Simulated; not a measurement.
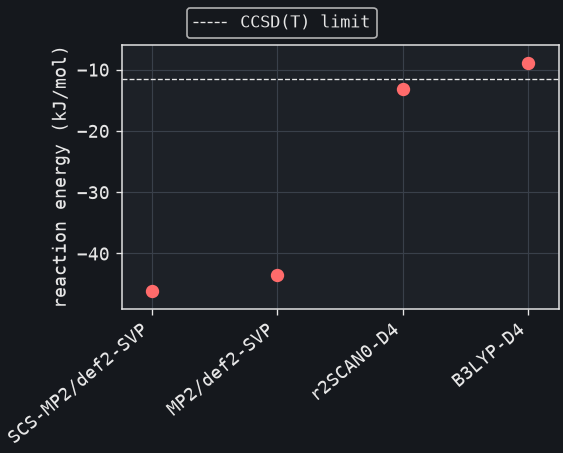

Electronic reaction energy of CH₅ClFGaSi (C[SiH2][Ga]([F])[Cl]) + H₂O (O) → GaHOClF ([OH][Ga]([F])[Cl]) + CH₆Si (C[SiH3]) (SMILES in brackets) at several levels (functionals in def2-TZVPP unless a basis is named), isolated molecules at PBE0-D4 triple-zeta geometries, minima by their frequencies, no zero-point or thermal terms. The line is frozen-core CCSD(T) at the basis limit (MP2 extrapolated from triple and quadruple zeta, plus CCSD(T) less MP2 in a smaller set). The distance of SCS-MP2/def2-SVP and MP2/def2-SVP to the limit includes basis error. The limit lies 10.9 kJ/mol from CCSD(T)/def2-TZVPP, so the line itself is uncertain by a part of that.

Which level comes closest to the line (CCSD(T) limit), and which misses most?

Answer. Closest r2SCAN0-D4 (−13.1 kJ/mol), against −11.5 kJ/mol; farthest SCS-MP2/def2-SVP (−46.1 kJ/mol).

Give the values.

Answer.
| level | kJ/mol | less CCSD(T) limit |
| --- | --- | --- |
| SCS-MP2/def2-SVP | −46.1 | −34.6 |
| MP2/def2-SVP | −43.4 | −31.9 |
| r2SCAN0-D4 | −13.1 | −1.6 |
| B3LYP-D4 | −8.9 | 2.6 |
| CCSD(T) limit | −11.5 | 0.0 |

Known limits of this run: no scalar relativity up to krypton; outer-core shells are correlated without core-valence functions, which makes the correlated values less sure; one conformer of each flexible molecule.
